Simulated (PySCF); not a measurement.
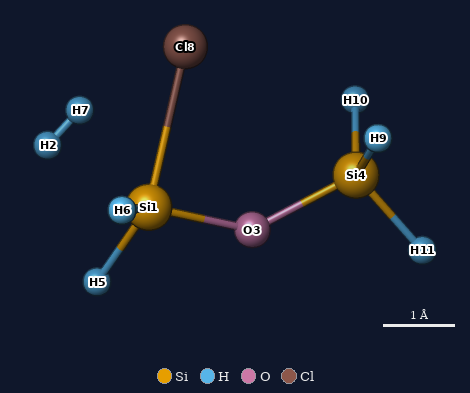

Figure 1. The structure as given in the input (ball-and-stick view, seen on its broad side; atoms are numbered from 1 in the order of the input).

## Run report: Si$_{2}$H$_{7}$ClO, geometry relaxation (part 1 of 2)

Si$_{2}$H$_{7}$ClO, computed with RKS PBE0-D4/def2-TZVP, density fitting (PySCF 2.14.0).

The geometry is a transition state displaced along its imaginary mode. The reaction was set up to form Si1–Cl8 and H2–H7 and to break Si1–H2 and H7–Cl8 (atoms counted from 1 in the order of the input); sticks are drawn by distance alone.

The input:
```python
import json, numpy as np
from pyscf import gto, scf, dft, mp, cc
EV, BOHR = 27.211386245988, 0.529177210903
mol = gto.M(atom="""
Si -0.758591 0.919916 -0.294326
H 0.326435 2.244210 -1.225257
O -0.506076 -0.700175 -0.404820
Si 0.337861 -1.832533 0.483859
H -1.347751 1.084024 -1.651799
H -1.559029 1.617216 0.634830
H 0.743375 2.000775 -0.739742
Cl 1.144649 1.159957 1.062197
H 0.096641 -1.604430 1.932367
H 1.780746 -1.776006 0.137918
H -0.258360 -3.112854 0.064675
""", basis="def2-tzvp", charge=0, spin=0, max_memory=8670, verbose=0)
def mean_field(mol, dm=None):
    mf = dft.RKS(mol, xc="pbe0").density_fit()
    mf.conv_tol = 1e-9; mf.grids.level = 4
    mf.kernel(dm0=dm)
    if not mf.converged: mf = mf.newton().run(mf.mo_coeff, mf.mo_occ)
    assert mf.converged
    return mf
def d4(mol):
    from pyscf.dispersion.dftd4 import DFTD4Dispersion
    real = gto.M(atom=[(mol.atom_pure_symbol(i), mol.atom_coord(i)) for i in range(11)], unit='B', charge=mol.charge, spin=None, basis='def2-svp', verbose=0)
    r = DFTD4Dispersion(real, xc="pbe0", atm=True).get_dispersion(grad=True); return r["energy"], r["gradient"]
def energy_and_gradient(mol, dm=None):
    mf = mean_field(mol, dm); e, g = d4(mol)
    return mf, (mf.e_tot + e) * EV, (mf.nuc_grad_method().kernel()[:11] + g) * EV / BOHR
out = {}
# rational-function steps on a BFGS-updated Hessian; the first Hessian (eV/A^2) comes from GFN2-xTB
H = np.load("h0.npy"); x = mol.atom_coords(unit="A").ravel(); dm = old = None; trust = 0.2; steps = []
for it in range(90):
    mol.set_geom_(x.reshape(-1, 3), unit="A"); mf, e, g = energy_and_gradient(mol, dm); g = g.ravel(); dm = mf.make_rdm1()
    print(f"relax step {it + 1}: E = {e:.6f} eV, largest force component {abs(g).max():.4f} eV/A", flush=True); steps.append([e, x.reshape(-1, 3).tolist(), (-g).reshape(-1, 3).tolist()])
    if abs(g).max() < 0.008: out['converged'] = True; break
    if old is not None:
        s, z = x - old[0], g - old[1]
        if s @ z > 1e-8: H = H + np.outer(z, z) / (s @ z) - np.outer(H @ s, H @ s) / (s @ H @ s)
        trust = max(0.03, trust / 2) if e > old[2] + 1e-4 else min(0.35, trust * 1.3)
    w, V = np.linalg.eigh(H); w = np.maximum(abs(w), 0.08); f = V.T @ g; M = np.diag(np.append(w, 0.0)); M[-1, :-1] = M[:-1, -1] = f
    dx = V @ (-f / (w - np.linalg.eigvalsh(M)[0])); big = np.linalg.norm(dx.reshape(-1, 3), axis=1).max(); dx *= min(1, trust / big)
    old = (x, g, e); x = x + dx
out.update(energy=e, forces=steps[-1][2], positions=steps[-1][1], steps=steps)
out['s2'] = mf.spin_square()[0]; out['nelec'] = mol.nelec
print(f"Total energy {out['energy']:.6f} eV, <S^2> {out['s2']:.4f}")
json.dump(out, open("out.json", "w"), default=float)
```

Command:
```bash
OMP_NUM_THREADS=4 python run.py
```

Log:
```
relax step 1: E = -30428.638958 eV, largest force component 3.0409 eV/A
relax step 2: E = -30429.168476 eV, largest force component 2.2445 eV/A
relax step 3: E = -30429.618577 eV, largest force component 1.9226 eV/A
relax step 4: E = -30430.227380 eV, largest force component 1.1551 eV/A
relax step 5: E = -30430.516523 eV, largest force component 0.6041 eV/A
relax step 6: E = -30430.569350 eV, largest force component 0.8267 eV/A
relax step 7: E = -30430.512242 eV, largest force component 1.2120 eV/A
relax step 8: E = -30430.641524 eV, largest force component 0.5481 eV/A
relax step 9: E = -30430.658643 eV, largest force component 0.5816 eV/A
relax step 10: E = -30430.680420 eV, largest force component 0.8856 eV/A
relax step 11: E = -30430.671280 eV, largest force component 0.7212 eV/A
relax step 12: E = -30430.715861 eV, largest force component 0.1740 eV/A
relax step 13: E = -30430.718246 eV, largest force component 0.1990 eV/A
relax step 14: E = -30430.724190 eV, largest force component 0.1137 eV/A
relax step 15: E = -30430.726771 eV, largest force component 0.1139 eV/A
relax step 16: E = -30430.729350 eV, largest force component 0.0479 eV/A
relax step 17: E = -30430.730633 eV, largest force component 0.0354 eV/A
relax step 18: E = -30430.730949 eV, largest force component 0.0393 eV/A
relax step 19: E = -30430.731205 eV, largest force component 0.0158 eV/A
relax step 20: E = -30430.731503 eV, largest force component 0.0313 eV/A
relax step 21: E = -30430.732051 eV, largest force component 0.0249 eV/A
relax step 22: E = -30430.732352 eV, largest force component 0.0182 eV/A
relax step 23: E = -30430.732471 eV, largest force component 0.0091 eV/A
relax step 24: E = -30430.732565 eV, largest force component 0.0116 eV/A
relax step 25: E = -30430.732752 eV, largest force component 0.0167 eV/A
relax step 26: E = -30430.733211 eV, largest force component 0.0170 eV/A
relax step 27: E = -30430.733835 eV, largest force component 0.0801 eV/A
relax step 28: E = -30430.734101 eV, largest force component 0.0315 eV/A
relax step 29: E = -30430.734305 eV, largest force component 0.0441 eV/A
relax step 30: E = -30430.734397 eV, largest force component 0.0276 eV/A
relax step 31: E = -30430.734587 eV, largest force component 0.0199 eV/A
relax step 32: E = -30430.734707 eV, largest force component 0.0208 eV/A
relax step 33: E = -30430.734791 eV, largest force component 0.0192 eV/A
relax step 34: E = -30430.734862 eV, largest force component 0.0051 eV/A
```

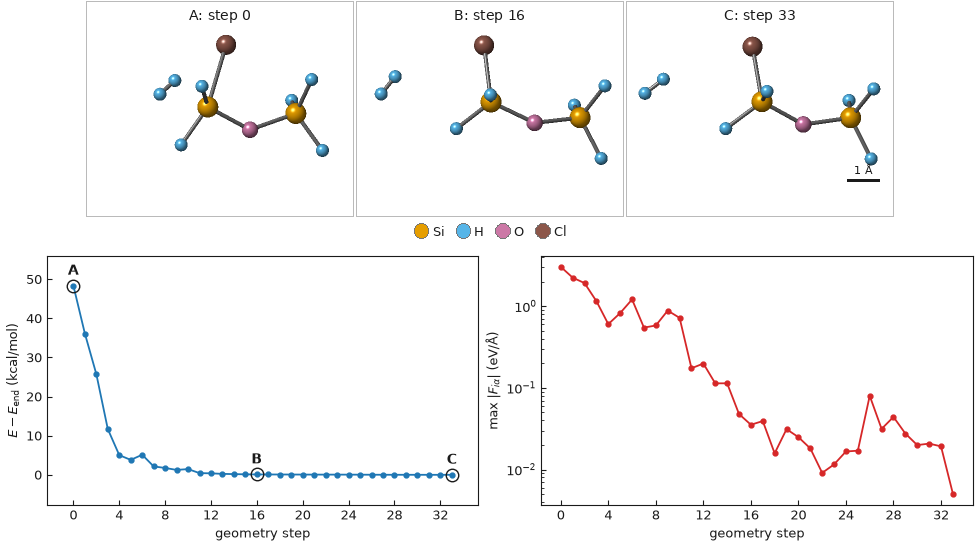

Figure 2. Frames of the relaxation (ball-and-stick view, seen at a tilt) above the curves, on which the letters mark them (the first geometry is step 0 here and step 1 in the log).

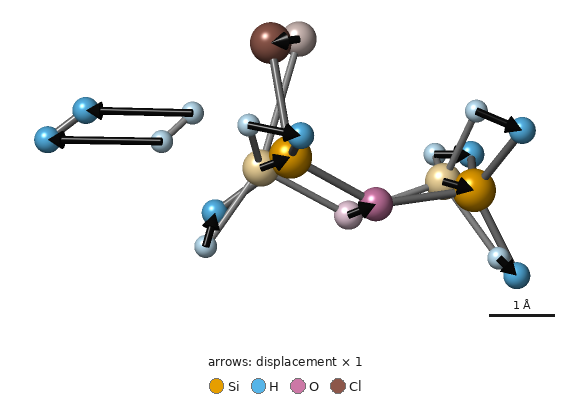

Figure 3. Start (faint) and end (solid) with the displacements as black arrows, at true length (ball-and-stick view, seen at a tilt). The two geometries are laid on each other by the best rigid fit. Over 33 geometry steps the energy falls by 48.3 kcal/mol. The largest force component goes from 3 to 0.0051 eV/Å. The atom that moves furthest after the best rigid fit is H2 (1.88 Å). By element the largest moves are H 1.88 Å, Si 0.51 Å, Cl 0.48 Å, O 0.47 Å. Among the contacts that change: Si1–Cl8 2.349 → 2.055 Å, Si1–H6 1.411 → 1.479 Å, H2–H7 0.685 → 0.747 Å, O3–Si4 1.669 → 1.644 Å. Among the angles that change: H5–Si1–Cl8 146.7° → 107.9°, O3–Si1–Cl8 90.9° → 110.1°, O3–Si1–H6 128.2° → 110.4°. (Atoms are counted from 1 in the order of the input.)

```
Total energy -30430.734862 eV, <S^2> 0.0000
```

Trajectory as extended XYZ (Å, eV, eV/Å), 20 of the 34 frames kept, from step=1 to step=34:
```
11
Properties=species:S:1:pos:R:3:forces:R:3 step=1 energy=-30428.63896
Si   -0.7586    0.9199   -0.2943    1.7653  -2.2550  -0.2708
H     0.3264    2.2442   -1.2253   -2.1301   1.6046  -3.0409
O    -0.5061   -0.7002   -0.4048   -0.4067   0.5438   0.3212
Si    0.3379   -1.8325    0.4839   -0.1530   0.3928  -0.0136
H    -1.3478    1.0840   -1.6518    0.1860   0.3703   0.1011
H    -1.5590    1.6172    0.6348   -0.8872   0.5663   0.9365
H     0.7434    2.0008   -0.7397    2.3329  -0.6394   2.0821
Cl    1.1446    1.1600    1.0622   -0.7193  -0.1337  -0.0919
H     0.0966   -1.6044    1.9324    0.0895  -0.1317  -0.0558
H     1.7807   -1.7760    0.1379   -0.0920  -0.0828   0.0504
H    -0.2584   -3.1129    0.0647    0.0150  -0.2349  -0.0174
11
Properties=species:S:1:pos:R:3:forces:R:3 step=3 energy=-30429.61858
Si   -0.6905    0.7629   -0.2214   -1.0219   1.9226   1.0656
H     0.3497    2.5244   -1.4965    1.3695  -0.1046   1.0201
O    -0.6959   -0.8194   -0.2834    0.2664  -1.3100  -0.0245
Si    0.2802   -1.8872    0.5262   -0.0597  -0.6794  -0.0615
H    -1.1092    1.2332   -1.6095    0.5320  -0.3787   0.6809
H    -1.6972    1.4029    0.7373    0.4097  -0.4262  -0.5296
H     0.8691    2.3086   -0.9162   -0.7748   1.0134  -1.4883
Cl    1.0597    1.1657    1.0256   -0.6636  -0.1779  -0.8088
H     0.1355   -1.6849    1.9809   -0.0194  -0.0567   0.1057
H     1.7071   -1.7697    0.1391   -0.0696   0.0790  -0.0622
H    -0.2081   -3.2359    0.1185    0.0310   0.1187   0.1027
11
Properties=species:S:1:pos:R:3:forces:R:3 step=4 energy=-30430.22738
Si   -0.7452    0.7321   -0.1093   -1.0999   0.0847   0.1732
H     0.4371    2.7113   -1.6340    1.0671  -0.0680   0.7865
O    -0.8277   -0.9022   -0.1612    0.4471   0.0502   0.2100
Si    0.2460   -1.9701    0.5454   -0.1403   0.0458  -0.0212
H    -0.9394    1.2185   -1.5342    0.2626  -0.2681   0.7845
H    -1.7849    1.3823    0.8057    0.4312  -0.4696  -0.5567
H     0.9589    2.5191   -1.0754   -0.7079   0.6771  -1.1551
Cl    1.0116    1.1640    0.9027    0.0014   0.0724  -0.1783
H     0.1888   -1.7682    2.0197    0.0327  -0.1516  -0.0826
H     1.6516   -1.7511    0.0789   -0.2804  -0.0456  -0.0021
H    -0.1966   -3.3351    0.1622   -0.0126   0.0719   0.0419
11
Properties=species:S:1:pos:R:3:forces:R:3 step=6 energy=-30430.56935
Si   -0.7908    0.6698    0.0232   -0.8267   0.2679  -0.3242
H     0.5680    3.0593   -1.8955   -0.2201   0.1897  -0.3593
O    -0.8484   -0.9546   -0.0089    0.4127  -0.1573   0.0593
Si    0.2054   -2.0835    0.6013   -0.0791   0.1344   0.1942
H    -0.8123    1.2657   -1.3592   -0.3348  -0.3425   0.4692
H    -1.8987    1.1098    0.9499    0.4311   0.0551  -0.4112
H     1.0682    2.8759   -1.3890    0.2889  -0.0066   0.1897
Cl    1.0012    1.3082    0.7340    0.4298   0.0532   0.4919
H     0.2812   -1.9547    2.0957   -0.0069  -0.0299  -0.3021
H     1.5569   -1.8927    0.0148   -0.0404  -0.0296   0.0234
H    -0.3280   -3.4067    0.2346   -0.0545  -0.1340  -0.0313
11
Properties=species:S:1:pos:R:3:forces:R:3 step=8 energy=-30430.64152
Si   -0.7769    0.6964    0.0132    0.5481  -0.3866   0.4721
H     0.5558    3.1000   -2.0143    0.2147  -0.0060   0.1242
O    -0.7656   -0.9362    0.0501    0.0407   0.2382   0.0164
Si    0.2033   -2.1412    0.6472   -0.3593  -0.0303  -0.3055
H    -0.9381    1.1801   -1.3460    0.0660   0.0396  -0.4741
H    -1.7825    1.3024    0.8738   -0.4297  -0.0604   0.2758
H     1.0710    2.9271   -1.4921   -0.1761   0.1119  -0.2278
Cl    1.0088    1.3809    0.8190   -0.1359  -0.1188  -0.1637
H     0.2104   -2.0650    2.1112    0.0370  -0.0114   0.3368
H     1.5701   -1.9912    0.1215    0.1897   0.0128  -0.0663
H    -0.3552   -3.4567    0.2168    0.0055   0.2111   0.0127
11
Properties=species:S:1:pos:R:3:forces:R:3 step=10 energy=-30430.68042
Si   -0.7732    0.6895    0.0849   -0.1914   0.4042  -0.8856
H     0.6197    3.2129   -2.0509   -0.2243   0.1296  -0.3005
O    -0.7417   -0.9244    0.0849    0.0091  -0.3173   0.1118
Si    0.1838   -2.1804    0.6293   -0.1923   0.0962   0.0240
H    -0.8254    1.1987   -1.3375   -0.1100  -0.2612   0.5581
H    -1.8718    1.2370    0.9073   -0.0488  -0.1227   0.0157
H     1.1119    3.0319   -1.5346    0.2564  -0.0589   0.2392
Cl    0.9678    1.3943    0.8612    0.4168   0.1564   0.2958
H     0.2245   -2.1622    2.1127   -0.0118  -0.0272   0.0017
H     1.5582   -2.0709    0.1025    0.1193   0.0180  -0.0663
H    -0.4448   -3.4292    0.1438   -0.0226  -0.0181   0.0060
11
Properties=species:S:1:pos:R:3:forces:R:3 step=11 energy=-30430.67128
Si   -0.7450    0.7000    0.0476    0.2743  -0.6796   0.7212
H     0.6009    3.2286   -2.1704    0.1012   0.0032   0.0465
O    -0.7294   -0.9393    0.1124    0.2805   0.5708  -0.2283
Si    0.1908   -2.1867    0.6818   -0.5217  -0.0326  -0.4747
H    -0.9248    1.1744   -1.3158    0.0316   0.0577  -0.3949
H    -1.7977    1.1702    0.9508   -0.2163   0.1456   0.0817
H     1.1090    3.0595   -1.6459   -0.0856   0.0482  -0.1022
Cl    1.0229    1.4768    0.8116   -0.2436  -0.1985  -0.1964
H     0.1629   -2.1316    2.1322    0.0919  -0.0436   0.6377
H     1.5733   -2.1133    0.1867    0.2206   0.0539  -0.0981
H    -0.4506   -3.4450    0.2140    0.0675   0.0739   0.0078
```

Cost: the PBE0-D4/def2-TZVP run behind this (11 atoms in its input) took 16 min on 4 threads of Intel Xeon at 2.5 GHz. The host was shared with other jobs.
